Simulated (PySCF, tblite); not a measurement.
**C4H14Ge2Si: geometry, infrared bands and NMR shifts**

Wanted: the infrared bands and NMR shifts of C4H14Ge2Si (`C=CC[SiH2][CH2][GeH2][GeH3]`), by calculation.

Programs: tblite 0.8.0 and PySCF 2.14.0, with density-fitted response routines of our own. Each step states its level of theory. These are calculated values for one molecule in the gas phase, unless marked as measured. Atoms are numbered from 0 throughout.

## 1. The starting structure

21 atoms, charge 0, multiplicity 1; geometry from: force field or distance geometry start.

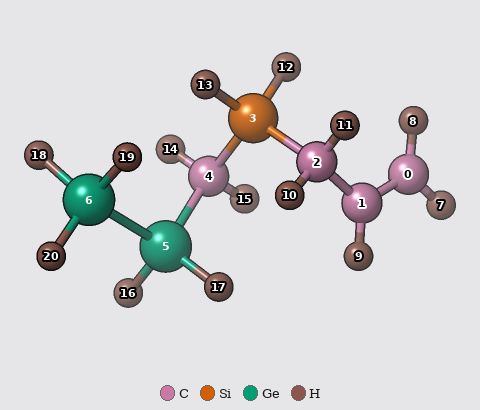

The starting geometry (carbon pink, silicon orange, germanium teal, hydrogen brown), atoms numbered.

## 2. Geometry optimisation with GFN2-xTB

The job: settings as JSON, then the geometry in Å.

```
{"job": {"kind": "relax", "xc": "GFN2-xTB", "basis": "xTB"}, "charge": 0, "multiplicity": 1}
C      3.347500     0.495100     0.463100
C      2.311900     0.570500    -0.404100
C      1.468400    -0.631400    -0.696500
Si     0.346700    -1.044700     0.742200
C     -0.631100     0.441900     1.313700
Ge    -1.705800     1.145100    -0.163200
Ge    -3.201600    -0.531700    -0.971900
H      3.955000     1.380000     0.656800
H      3.578000    -0.430800     0.982300
H      2.115000     1.500200    -0.905100
H      0.813600    -0.404400    -1.577800
H      2.090900    -1.506500    -0.948900
H      1.170300    -1.518300     1.882100
H     -0.568600    -2.130300     0.357500
H     -1.303000     0.160600     2.142800
H      0.067100     1.230900     1.668800
H     -2.520200     2.360500     0.353100
H     -0.775500     1.608500    -1.311100
H     -4.061900    -1.059600     0.214800
H     -2.379300    -1.700300    -1.571400
H     -4.126200     0.081700    -2.051300
```

Run with:

```sh
> OMP_NUM_THREADS=1 python probes_run.py task.json out
```

The driver reads the jobs from task.json and runs them one after another.

The program printed:

```text
step      E/eV     max force
  0    -577.51450    2.198
  1    -577.61789    1.544
  2    -577.67294    0.551
  3    -577.71294    0.484
  4    -577.75123    0.346
  5    -577.76161    0.219
  6    -577.77083    0.199
  7    -577.77608    0.197
  8    -577.78189    0.163
  9    -577.78595    0.157
 10    -577.78930    0.120
 11    -577.79168    0.113
 12    -577.79374    0.100
 13    -577.79539    0.081
 14    -577.79657    0.084
 15    -577.79734    0.068
 16    -577.79789    0.050
 17    -577.79841    0.055
 18    -577.79905    0.070
 19    -577.79992    0.075
 20    -577.80112    0.092
 21    -577.80270    0.096
 22    -577.80464    0.158
 23    -577.80676    0.181
 24    -577.80874    0.126
 25    -577.81042    0.098
 26    -577.81195    0.097
 27    -577.81360    0.144
 28    -577.81533    0.153
 29    -577.81697    0.097
 30    -577.81842    0.106
 31    -577.81973    0.091
 32    -577.82106    0.109
 33    -577.82254    0.087
 34    -577.82420    0.094
 35    -577.82620    0.113
 36    -577.82841    0.126
 37    -577.83008    0.091
 38    -577.83095    0.059
 39    -577.83137    0.067
 40    -577.83193    0.115
 41    -577.83256    0.094
 42    -577.83402    0.056
 43    -577.83431    0.044
 44    -577.83494    0.052
 45    -577.83540    0.055
 46    -577.83611    0.089
 47    -577.83667    0.081
 48    -577.83719    0.045
 49    -577.83773    0.056
 50    -577.83847    0.071
 51    -577.83939    0.105
 52    -577.84035    0.095
 53    -577.84119    0.057
 54    -577.84197    0.079
 55    -577.84277    0.087
 56    -577.84352    0.077
 57    -577.84405    0.065
 58    -577.84460    0.063
 59    -577.84512    0.060
 60    -577.84593    0.081
 61    -577.84633    0.063
 62    -577.84678    0.048
 63    -577.84710    0.051
 64    -577.84746    0.047
 65    -577.84774    0.041
 66    -577.84796    0.029
 67    -577.84818    0.039
 68    -577.84851    0.056
 69    -577.84896    0.076
 70    -577.84941    0.066
 71    -577.84968    0.035
 72    -577.84982    0.025
 73    -577.84996    0.030
 74    -577.85017    0.052
 75    -577.85041    0.034
 76    -577.85065    0.086
 77    -577.85083    0.045
 78    -577.85097    0.025
 79    -577.85105    0.029
 80    -577.85119    0.037
 81    -577.85129    0.032
 82    -577.85139    0.019
 83    -577.85148    0.026
 84    -577.85158    0.032
 85    -577.85173    0.045
 86    -577.85191    0.042
 87    -577.85211    0.028
 88    -577.85227    0.039
 89    -577.85241    0.039
 90    -577.85258    0.037
 91    -577.85278    0.033
 92    -577.85297    0.035
 93    -577.85311    0.048
 94    -577.85321    0.039
 95    -577.85329    0.024
 96    -577.85337    0.021
 97    -577.85344    0.027
 98    -577.85351    0.034
 99    -577.85358    0.033
100    -577.85366    0.026
101    -577.85377    0.024
102    -577.85387    0.030
103    -577.85394    0.024
104    -577.85398    0.016
105    -577.85401    0.013
106    -577.85405    0.018
107    -577.85411    0.036
108    -577.85420    0.038
109    -577.85431    0.039
110    -577.85441    0.025
111    -577.85448    0.021
112    -577.85455    0.024
113    -577.85466    0.033
114    -577.85486    0.050
115    -577.85516    0.058
116    -577.85543    0.040
117    -577.85557    0.025
118    -577.85563    0.018
119    -577.85568    0.025
120    -577.85574    0.027
121    -577.85581    0.017
122    -577.85586    0.015
123    -577.85591    0.019
124    -577.85597    0.026
125    -577.85606    0.029
126    -577.85617    0.027
127    -577.85627    0.022
128    -577.85636    0.023
129    -577.85644    0.024
130    -577.85654    0.027
131    -577.85667    0.025
132    -577.85679    0.019
133    -577.85688    0.019
134    -577.85695    0.024
135    -577.85704    0.026
136    -577.85716    0.024
137    -577.85731    0.026
138    -577.85747    0.034
139    -577.85763    0.042
140    -577.85784    0.044
141    -577.85814    0.049
142    -577.85852    0.055
143    -577.85885    0.042
144    -577.85906    0.034
145    -577.85924    0.041
146    -577.85939    0.041
147    -577.85964    0.049
148    -577.85978    0.028
149    -577.85987    0.022
150    -577.85991    0.017
151    -577.85995    0.021
152    -577.86003    0.035
153    -577.86013    0.037
154    -577.86024    0.034
155    -577.86032    0.027
156    -577.86038    0.017
157    -577.86042    0.022
158    -577.86047    0.020
159    -577.86053    0.026
160    -577.86059    0.035
161    -577.86064    0.020
162    -577.86069    0.017
163    -577.86071    0.010
```

Step by step: (not every step is listed)

```csv
step,energy from step 0 (eV),largest force (eV/Å)
0,0.0000,2.1980
1,-0.1034,1.5439
2,-0.1584,0.5510
3,-0.1984,0.4841
4,-0.2367,0.3459
5,-0.2471,0.2188
6,-0.2563,0.1989
7,-0.2616,0.1967
8,-0.2674,0.1628
23,-0.2923,0.1811
38,-0.3165,0.0586
53,-0.3267,0.0573
68,-0.3340,0.0564
83,-0.3370,0.0258
98,-0.3390,0.0342
113,-0.3402,0.0326
128,-0.3419,0.0233
143,-0.3443,0.0419
158,-0.3460,0.0198
159,-0.3460,0.0256
160,-0.3461,0.0345
161,-0.3461,0.0204
162,-0.3462,0.0166
163,-0.3462,0.0100
```

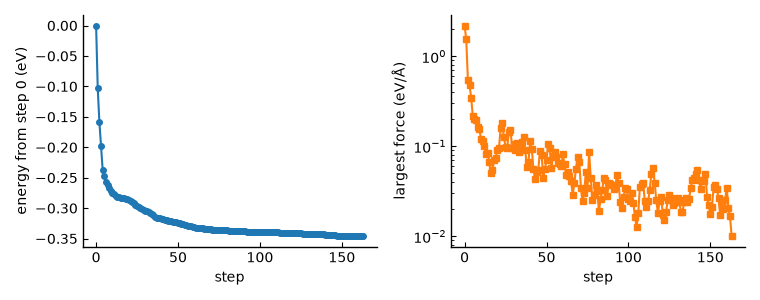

Energy and largest force along the relaxation.

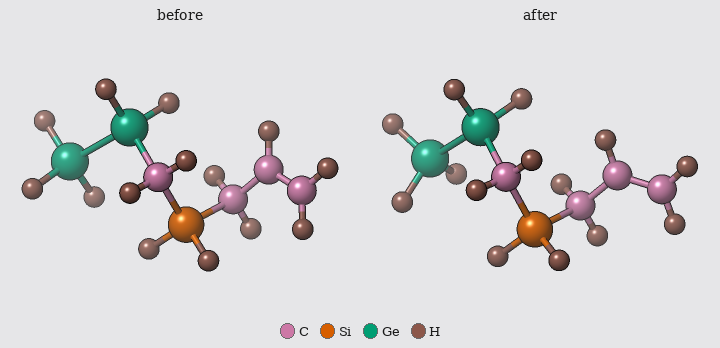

The geometry before (left) and after (right).

Distances of close pairs at the start and the end, largest changes first:

```csv
bond,before (Å),after (Å),change (Å)
Ge6–H18,1.558,1.501,-0.057
Ge6–H19,1.550,1.502,-0.048
Ge6–H20,1.548,1.500,-0.048
C2–Si3,1.871,1.911,+0.041
Ge5–H17,1.549,1.512,-0.036
Ge5–H16,1.551,1.518,-0.033
C0–C1,1.353,1.321,-0.032
Si3–C4,1.869,1.900,+0.031
```

The next job starts from the end point, and lists it.

## 3. Harmonic vibrations with GFN2-xTB

The job: settings as JSON, then the geometry in Å.

```
{"job": {"kind": "ir", "xc": "GFN2-xTB", "basis": "xTB"}, "charge": 0, "multiplicity": 1}
C      3.536081     0.414568    -0.002197
C      2.241491     0.471750    -0.259152
C      1.365081    -0.711390    -0.459890
Si     0.276818    -1.029972     1.078872
C     -0.757108     0.518942     1.455230
Ge    -1.744910     1.196043    -0.117455
Ge    -3.011158    -0.477588    -1.233223
H      4.127889     1.299348     0.159002
H      4.059131    -0.526779     0.051310
H      1.740930     1.432701    -0.307491
H      0.714102    -0.545262    -1.321954
H      1.970399    -1.594264    -0.662864
H      1.127627    -1.336763     2.236116
H     -0.620888    -2.160582     0.788219
H     -1.478475     0.281096     2.236639
H     -0.123341     1.314678     1.843309
H     -2.635616     2.344552     0.321142
H     -0.786795     1.861325    -1.080003
H     -3.536314    -1.544997    -0.317975
H     -2.247197    -1.227581    -2.286113
H     -4.226668     0.037118    -1.945788
```

The program printed:

```text
mode    cm-1     km/mol
  1      18.1      0.11
  2      44.4      0.09
  3      49.7      0.20
  4      60.1      0.13
  5      81.1      0.10
  6     100.4      0.21
  7     141.8      2.79
  8     179.9      0.06
  9     258.4      0.18
 10     262.2      1.89
 11     320.9     44.08
 12     394.4     43.03
 13     408.5      2.84
 14     422.5      0.63
 15     443.3     11.76
 16     526.5     30.33
 17     568.4      7.77
 18     596.2    107.94
 19     603.7    103.39
 20     628.0    135.06
 21     676.4    527.96
 22     711.0    228.83
 23     733.4    128.11
 24     760.3    225.10
 25     790.2     97.74
 26     803.3    259.89
 27     814.7    303.35
 28     869.6    251.90
 29     874.6     91.58
 30     876.7     53.44
 31     881.9      9.86
 32     956.6     18.68
 33     994.1      5.25
 34    1020.4      8.69
 35    1052.5     16.66
 36    1093.5     62.42
 37    1180.4     47.74
 38    1208.1     11.11
 39    1296.5      4.67
 40    1412.5     10.70
 41    1433.5      1.44
 42    1458.4      3.89
 43    1709.5     32.26
 44    1842.7    310.37
 45    1918.0    382.47
 46    1923.4    352.28
 47    2013.1    589.77
 48    2019.2    596.35
 49    2177.9    337.43
 50    2219.4    341.02
 51    2942.6     59.23
 52    2965.8     38.97
 53    2977.7     20.30
 54    2995.2     21.58
 55    3023.9     60.14
 56    3094.8     28.47
 57    3122.8     49.06
```

Which atoms move in the most intense modes:

```csv
cm⁻¹,km/mol,atoms
676,528.0,"H12 26 %, H17 13 %, H13 12 %, C4 11 %"
1843,310.4,"H16 72 %, H17 24 %"
1918,382.5,"H17 40 %, H16 22 %, H18 14 %, H20 12 %"
1923,352.3,"H17 34 %, H19 27 %, H18 18 %, H20 16 %"
2013,589.8,"H19 54 %, H18 41 %"
2019,596.4,"H20 67 %, H18 25 %"
2178,337.4,H13 97 %
2219,341.0,H12 97 %
```

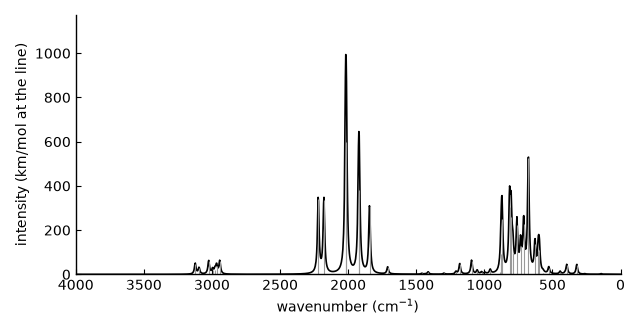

The infrared spectrum from these modes, unscaled. Lines are broadened to a width of 14 cm⁻¹ (Lorentzian).

## 4. Nuclear shieldings: PBE0/pcSseg-1

Settings changed since step 3:

```diff
@@ -1,2 +1,2 @@
-{"job": {"kind": "ir", "xc": "GFN2-xTB", "basis": "xTB"}, "charge": 0, "multiplicity": 1}
+{"job": {"kind": "nmr", "xc": "PBE0", "basis": "pcSseg-1"}, "charge": 0, "multiplicity": 1}
 C      3.536081     0.414568    -0.002197
```

Level: GIAO PBE0/pcSseg-1 NMR shielding, non-relativistic, gas phase.

The program printed:

```text
coarse grid: 76576 points
cycle   1  E = -4602.8939901082  dE = -9.581e-01  |g| = 1.236e+00  |ddm| = 4.208e+00
cycle   2  E = -4602.8494171282  dE =  4.457e-02  |g| = 1.230e+00  |ddm| = 1.244e+00
cycle   3  E = -4603.0098144260  dE = -1.604e-01  |g| = 1.266e-01  |ddm| = 8.247e-01
cycle   4  E = -4603.0124950987  dE = -2.681e-03  |g| = 4.888e-02  |ddm| = 1.539e-01
cycle   5  E = -4603.0131412532  dE = -6.462e-04  |g| = 7.328e-03  |ddm| = 5.086e-02
cycle   6  E = -4603.0131539332  dE = -1.268e-05  |g| = 2.217e-03  |ddm| = 9.979e-03
cycle   7  E = -4603.0131550824  dE = -1.149e-06  |g| = 1.066e-03  |ddm| = 2.837e-03
final grid: 158048 points
cycle   8  E = -4603.0131491776  dE =  3.741e-07  |g| = 1.812e-03  |ddm| = 4.347e-03
cycle   9  E = -4603.0131474206  dE =  1.757e-06  |g| = 3.171e-03  |ddm| = 3.867e-03
cycle  10  E = -4603.0131500236  dE = -2.603e-06  |g| = 9.448e-05  |ddm| = 2.488e-03
cycle  11  E = -4603.0131500259  dE = -2.273e-09  |g| = 1.609e-05  |ddm| = 1.099e-04
cycle  12  E = -4603.0131500259  dE = -2.456e-11  |g| = 4.965e-06  |ddm| = 1.913e-05
converged SCF energy = -4603.0131500259

GIAO shielding tensors (ppm)
atom      isotropic    diamagn.    paramagn.     s11        s22        s33       span
  0 C       66.922     251.776    -184.854    -45.158     89.356    156.569    201.727
  1 C       44.105     257.232    -213.127    -81.250     50.641    162.923    244.172
  2 C      164.315     254.281     -89.966    150.981    156.911    185.052     34.071
  3 Si     386.006     881.445    -495.439    346.718    391.645    419.655     72.937
  4 C      197.713     256.782     -59.069    188.410    201.652    203.076     14.666
  5 Ge    1571.650    2756.640   -1184.990   1490.848   1533.015   1691.087    200.239
  6 Ge    1692.700    2755.304   -1062.604   1667.469   1680.480   1730.152     62.683
  7 H       26.500      28.912      -2.412     23.052     25.198     31.251      8.199
  8 H       26.367      30.432      -4.065     22.638     25.309     31.152      8.515
  9 H       25.471      33.799      -8.328     21.983     23.284     31.146      9.163
 10 H       29.878      34.081      -4.203     25.555     29.769     34.311      8.756
 11 H       29.928      32.666      -2.738     25.541     28.556     35.687     10.146
 12 H       27.446      30.368      -2.921     23.307     25.326     33.706     10.399
 13 H       27.302      31.261      -3.959     23.226     27.093     31.586      8.360
 14 H       31.714      30.947       0.767     25.592     28.780     40.769     15.178
 15 H       31.301      32.668      -1.367     26.194     27.631     40.079     13.885
 16 H       27.574      29.499      -1.925     20.101     22.293     40.329     20.228
 17 H       27.726      30.966      -3.240     21.087     23.269     38.823     17.736
 18 H       28.480      29.174      -0.694     21.246     23.766     40.429     19.183
 19 H       28.439      29.216      -0.777     21.091     23.925     40.301     19.210
 20 H       28.500      28.553      -0.053     21.319     22.312     41.869     20.550
```

Wall time 2.4 min (1 thread of Arm Neoverse N1, shared host); peak memory 1.1 GiB.

Shifts follow as δ = σ(reference) − σ, with reference shieldings (ppm) from runs at the same level and on the same kind of geometry: 1H TMS 31.72, 13C TMS 186.9, 29Si TMS 349.2, 73Ge GeMe4 1331. The references are single molecules in the gas phase. Atoms listed in one row are averaged.

```csv
atoms,environment,σ (ppm),δ (ppm)
C1,alkene CH,44.1,142.8
C0,terminal =CH2 carbon,66.9,120.0
C2,allylic sp3 CH2 bonded to Si,164.3,22.6
C4,sp3 CH2 bonded to Ge and Si,197.7,-10.8
H9,hydrogen on an alkene CH,25.47,6.25
H8,hydrogen on a terminal =CH2 carbon,26.37,5.35
H7,hydrogen on a terminal =CH2 carbon,26.50,5.22
"H12, H13",hydrogen on a silicon bonded to 2 C,27.37,4.34
"H16, H17","hydrogen on a germanium bonded to C, Ge",27.65,4.07
"H18, H19, H20",hydrogen on a germanium bonded to Ge,28.47,3.24
"H10, H11",hydrogen on an allylic sp3 CH2 bonded to Si,29.90,1.81
"H14, H15",hydrogen on an sp3 CH2 bonded to Ge and Si,31.51,0.21
Si3,"silicon bonded to 2 C, 2 H",386.0,-36.8
Ge5,"germanium bonded to C, Ge, 2 H",1572,-241
Ge6,"germanium bonded to Ge, 3 H",1693,-362
```

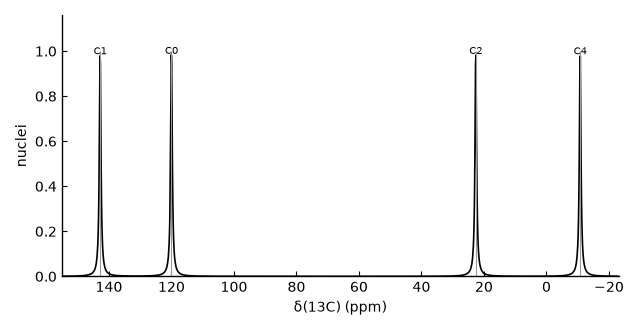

13C lines at the computed shifts, without couplings. Lines are broadened to a width of 0.61 ppm (Lorentzian).

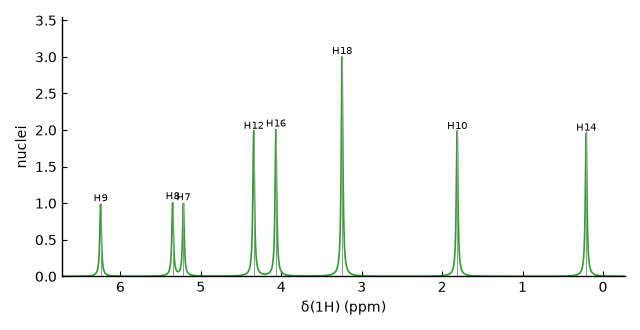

1H lines at the computed shifts, without couplings. Lines are broadened to a width of 0.02 ppm (Lorentzian).

The run also stored atomic charges by several schemes (e):

```csv
atoms,Mulliken,IAO,Hirshfeld,ESP fit
C0,-0.15,-0.34,-0.11,-0.57
C1,-0.26,-0.12,-0.04,0.02
C2,-0.49,-0.54,-0.16,-0.33
Si3,0.69,0.77,0.33,0.45
C4,-0.78,-0.77,-0.24,-0.54
Ge5,0.10,0.37,0.25,0.32
Ge6,-0.01,0.19,0.20,0.05
```

IAO charges:

C0 -0.34; C1 -0.12; C2 -0.54; Si3 0.77; C4 -0.77; Ge5 0.37; Ge6 0.19; H7 0.15; H8 0.14; H9 0.14; H10 0.15; H11 0.15; H12 -0.12; H13 -0.13; H14 0.16; H15 0.17; H16 -0.07; H17 -0.08; H18 -0.07; H19 -0.07; H20 -0.07

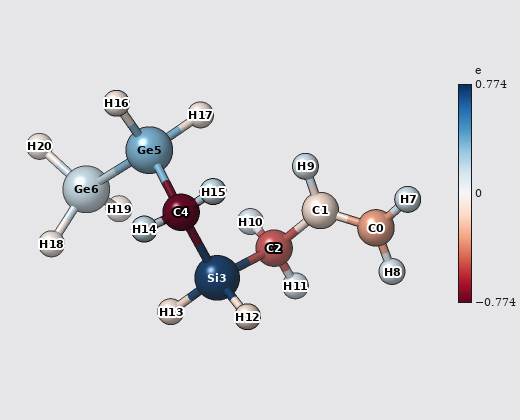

IAO charges, as colours on the atoms.

Mayer bond orders: C0–C1 1.98, C1–C2 1.04, C2–Si3 0.88, Si3–C4 0.89, C4–Ge5 0.96, Ge5–Ge6 0.92.

Orbitals, density, ELF and potential are computed afterwards from the orbital file.

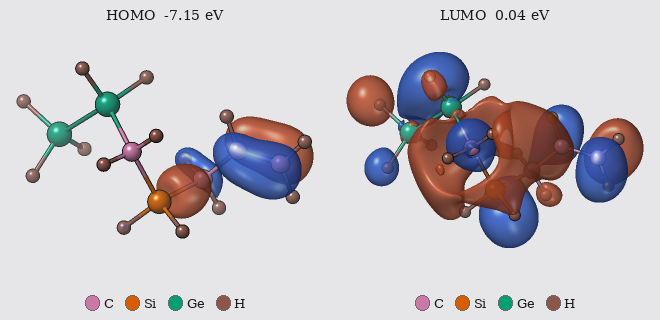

PBE0/pcSseg-1 orbitals near the gap, drawn at the value that encloses 70 % of each; the two colours are the two signs.

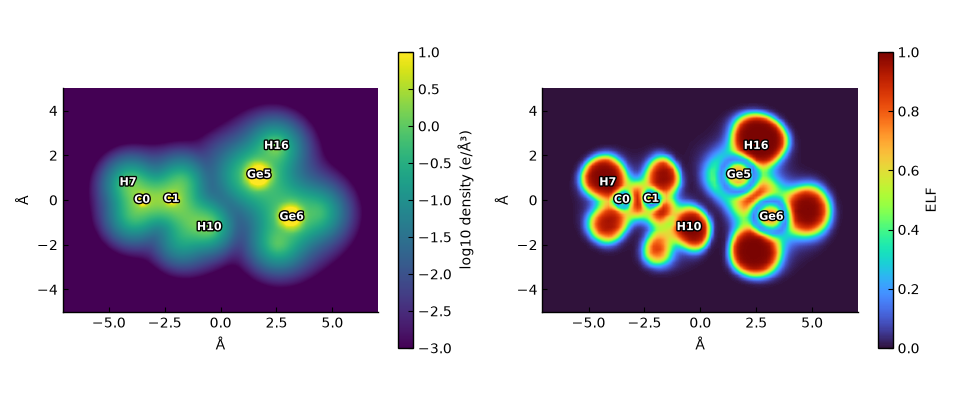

Density (left) and ELF (right) in a plane through or near 7 of the atoms.

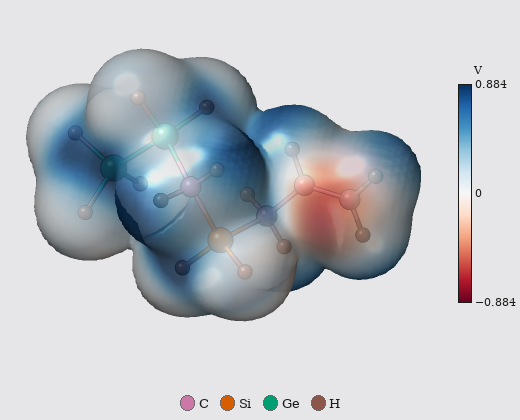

Electrostatic potential on the surface of density 0.002 e/bohr³; red is low, blue high. It runs from -0.61 V near C0 to 0.88 V near H14.

## 5. Outcome

| quantity | value |
| --- | --- |
| strongest single infrared mode (GFN2-xTB) | 2019 cm⁻¹, 596 km/mol |
| zero-point energy (GFN2-xTB) | 92.9 kcal/mol |
| 13C shifts against TMS (PBE0/pcSseg-1) | 142.8, 120.0, 22.6, -10.8 ppm |
| 1H shifts against TMS (PBE0/pcSseg-1, means over atoms taken as alike) | 6.25, 5.35, 5.22, 4.34, 4.07, 3.24, 1.81, 0.21 ppm |
| 29Si shifts against TMS (PBE0/pcSseg-1) | -36.8 ppm |
| 73Ge shifts against GeMe4 (PBE0/pcSseg-1) | -241, -362 ppm |
| surface potential, least and greatest | -0.61 V and 0.88 V |

The optimisation took 163 steps and gained 0.346 eV; among the close pairs (by a distance rule), Ge6–H18 changed most, from 1.558 to 1.501 Å. All 57 modes are real, so the xTB geometry is a minimum. The strongest single mode, at 2019 cm⁻¹, moves mainly H20. Unscaled tight-binding wavenumbers are off by several per cent, some by more. Its intensities can rank the bands wrongly. C1 (alkene CH) lies farthest downfield among carbon, at 142.8 ppm; as expected for a trigonal carbon in a double bond. The most deshielded hydrogen is H9 (hydrogen on an alkene CH), at 6.25 ppm: attached to an sp2 carbon and in the plane of the double bond. At PBE0/pcSseg-1: Shielding is most anisotropic at C1 (span 244 ppm, paramagnetic term -213 ppm). Spin-orbit coupling is left out, which matters for shieldings and couplings at and beside the heavy atoms.
